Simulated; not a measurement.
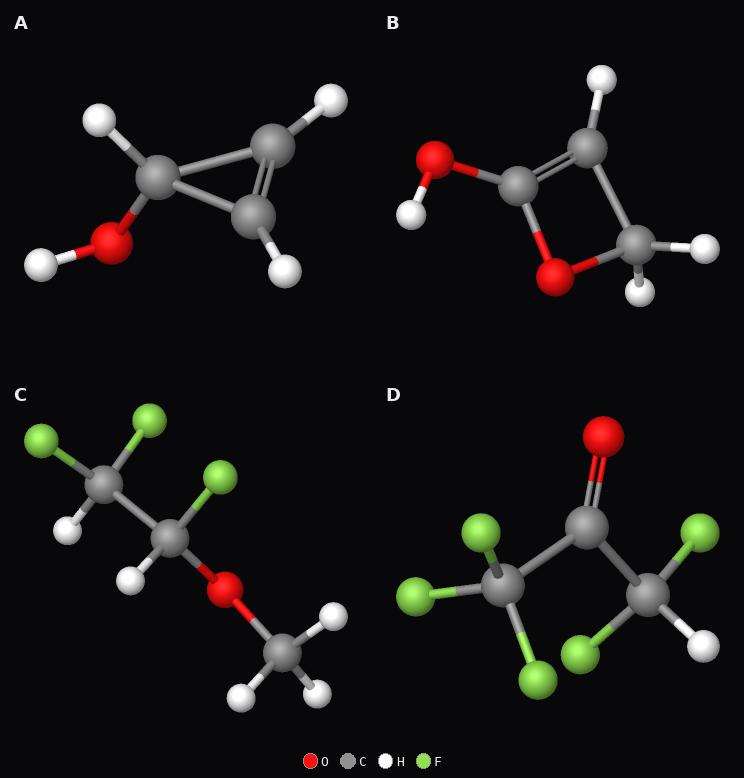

```sh
dft run in.yaml --threads 8 --pin off --events-out ev --progress --plain --max-ram 18278MiB
```

```yaml
crystal:
  periodic: [false, false, false]
  atoms:
    - {symbol: O, position_ang: [0.370167, -1.695226, -0.699959]}
    - {symbol: C, position_ang: [0.141679, -0.613336, -0.265423]}
    - {symbol: C, position_ang: [0.466728, 0.679221, -1.030808]}
    - {symbol: F, position_ang: [1.305201, 0.401416, -2.033285]}
    - {symbol: F, position_ang: [1.056675, 1.558154, -0.190642]}
    - {symbol: C, position_ang: [-0.548647, -0.428873, 1.109913]}
    - {symbol: F, position_ang: [-1.433964, 0.571723, 1.040736]}
    - {symbol: F, position_ang: [-1.183032, -1.530235, 1.466075]}
    - {symbol: F, position_ang: [0.352069, -0.131634, 2.042013]}
    - {symbol: H, position_ang: [-0.443677, 1.137591, -1.435624]}
basis:
  gaussian: {orbitals: def2-TZVPP}
correlation: {method: mp2}
```

Question: Which panel shows the molecule in this file?

Answer: D. The file holds C3HF5O, `O=C(C(F)F)C(F)(F)F`.

Cost: of two of the runs behind this (inputs of 10 to 12 atoms), the shorter took 4.4 s of wall time and the longer 22 s, on 8 threads of Arm Neoverse V1 or Arm Neoverse V2. Among them: MP2/def2-TZVPP single point, 4.4 s. The hosts were shared with other jobs. The program was a development build.
